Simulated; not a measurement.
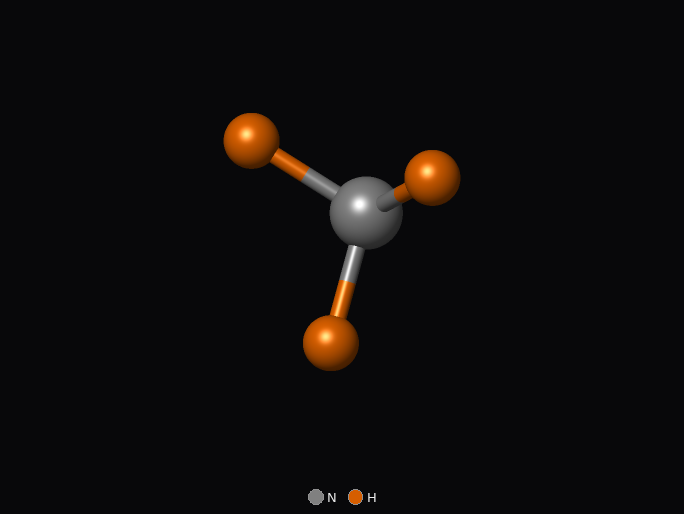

Harmonic vibrations computed with RKS PBE0-D4/def2-TZVP at a stationary point of the same level.

Q: Is this a minimum or a saddle point?

A: A minimum: no imaginary frequency, and the lowest mode lies at 1031 cm⁻¹.

Q: How many vibrational modes are there, and where do they lie?

A: 6 modes: 1031, 1670, 1670, 3502, 3631, 3632 cm⁻¹.

Time and hardware: the PBE0-D4/def2-TZVP vibrational analysis behind this (4 atoms in its input) took 3 s of wall time on 4 threads of Intel Xeon at 2.5 GHz. The host was shared, and the program was a development build.
